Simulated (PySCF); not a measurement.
CH₇MoNS₄ (SMILES C[N]=[Mo-]([SH])([SH])([SH])[SH]) (charge −1, doublet)

Input file:

```
{"job": {"kind": "hepr", "xc": "PBE0", "basis": {"default": "pcH-1", "Mo": "dyall-v2z", "S": "us-pcH-1"}, "rel": "so"}, "charge": -1, "multiplicity": 2}
Mo     0.006201    -0.008494    -0.768933
N     -0.004159    -0.002879     0.931038
C     -0.017521     0.010696     2.333497
H     -0.958928    -0.416947     2.727791
H      0.821815    -0.580494     2.745315
H      0.072416     1.042700     2.721775
S      2.231352    -0.700840    -1.456580
H      2.897215     0.438920    -1.154355
S      0.696698     2.212368    -1.469892
H     -0.447860     2.878256    -1.186903
S     -2.209332     0.677650    -1.493475
H     -2.880184    -0.466645    -1.221355
S     -0.680842    -2.226939    -1.484101
H      0.453677    -2.901172    -1.180591
```

Run with:

```sh
OMP_NUM_THREADS=1 python heavy_run.py task.json out
```

Geometry: PBE0-D3(BJ)/def2-SVP.

The calculation used PBE0/pcH-1 Mo:dyall-v2z S:us-pcH-1, SCF density, gas phase, X2C (PySCF 2.14.0).

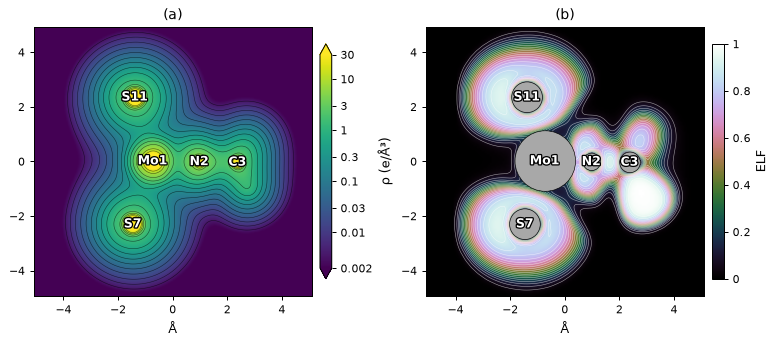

Figure 1. (a) electron density; (b) electron localisation function on the plane of atoms N2, Mo1 and S11. Grey discs cover the atomic cores in the ELF map.

Q: What do the fields say about this system?

A:
- The plane passes through Mo, N, C and S nuclei.
- C–N (1.40 Å): the density is about 2.1 e/Å³ at the midpoint; the ELF peaks at about 0.90 between the atoms (a covalent bond).
- Mo–N (1.70 Å): ρ is about 1.8 e/Å³ halfway; the ELF peaks at about 0.75 in the valence shell of N, 0.6 Å from its nucleus, and drops to about 0.35 between the two atoms.
- Mo–S (2.43 Å): ρ is about 0.57 e/Å³ halfway; the ELF peaks at about 0.85 in the valence shell of S, 0.9 Å from its nucleus, and is about 0.50 at the midpoint.

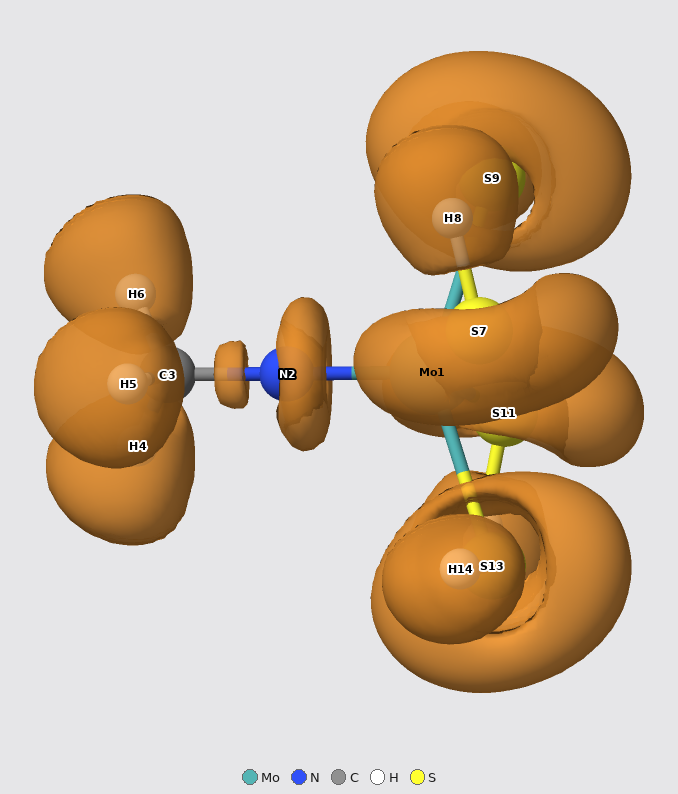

Figure 2. Isosurface of the electron localisation function at 0.8 (orange), seen across its widest extent. Only the valence region is drawn (cores and ρ < 0.01 e/Å³ removed).

Q: Where are the electrons localised?

A: The surface consists of one region between bonded C–N atoms (shared pairs), seven regions around hydrogen nuclei, one region wrapped around N (its valence shell) and four regions wrapped around S (the valence shell of each).

Timing: the PySCF run behind this (14 atoms in its input) took 22 min on one thread of Arm Neoverse V1, with a peak memory of 2.3 GiB. The host was shared, so the time is rough.
